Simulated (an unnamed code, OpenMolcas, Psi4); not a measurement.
A ladder of methods for TaF5 (tantalum pentafluoride)

The species is TaF5 (6 atoms), meant as a singlet with charge 0. As SMILES, `F[Ta](F)(F)(F)F`. Geometry: relaxed at PBE0-D4/def2-TZVP.

```xyz
6

F    -1.0302   -1.2898    0.8906
Ta    0.0001   -0.0001    0.0000
F     1.5422   -0.8618    0.5357
F    -0.8062   -0.4581   -1.5962
F     1.0301    1.2900   -0.8904
F    -0.7360    1.3197    1.0602
```

Quantity: the energy change with the Ta2–F4 bond stretched from 1.846 to 3.323 Å, in eV. The values are calculated.

| level | kind | program | value (eV) | less CCSD(T)/def2-SVP |
| --- | --- | --- | --- | --- |
| PBE/def2-SVP (core potential) (restricted) | GGA | OpenMolcas | 5.30 | -0.34 |
| TPSSh/def2-SVP (core potential) (restricted) | hybrid meta-GGA | Psi4 | 5.65 | +0.01 |
| CAM-B3LYP/def2-SVP (core potential) (restricted) | range-separated hybrid | unnamed code | 6.21 | +0.57 |
| wB97M-V/def2-SVP (core potential) (restricted) | range-separated hybrid | unnamed code | 6.26 | +0.62 |
| MP2/def2-SVP (core potential) (restricted) | perturbation theory | Psi4 | 6.15 | +0.51 |
| MP3/def2-SVP (core potential) (restricted) | perturbation theory | Psi4 | 6.65 | +1.01 |
| OMP2/def2-SVP (core potential, density fitting for correlation) (restricted) | perturbation theory | Psi4 | 5.57 | -0.07 |
| CCSD(T)/def2-SVP (core potential) (restricted) | coupled cluster or CI | unnamed code | 5.64 | 0.00 |

Differences are taken from CCSD(T)/def2-SVP (core potential) (restricted) for orientation; it has basis-set and higher-order errors of its own. Its T1 diagnostic reaches 0.045, a sign that one reference may not serve. At this stretch a single reference begins to fail. The first shape isn't each level's own minimum. The values span 5.30 to 6.65 eV.

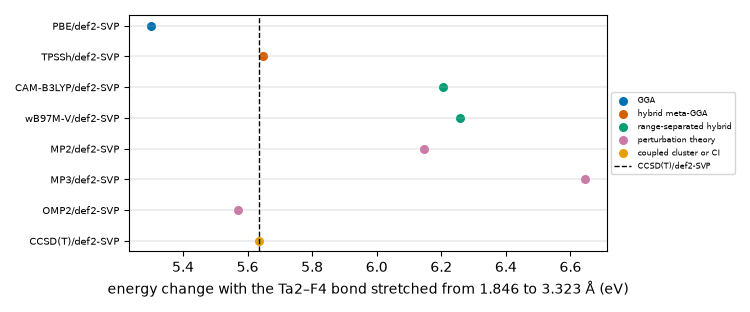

The values of the table, level by level.

Wall time of the runs with 6 atoms in the input: unnamed code (6 runs), 6.6 s to 7.2 min each. They ran on one thread of various Arm Neoverse and Intel Xeon processors. The times give a sense of scale. The hosts were shared, so the times are rough. The unnamed code was a development build.
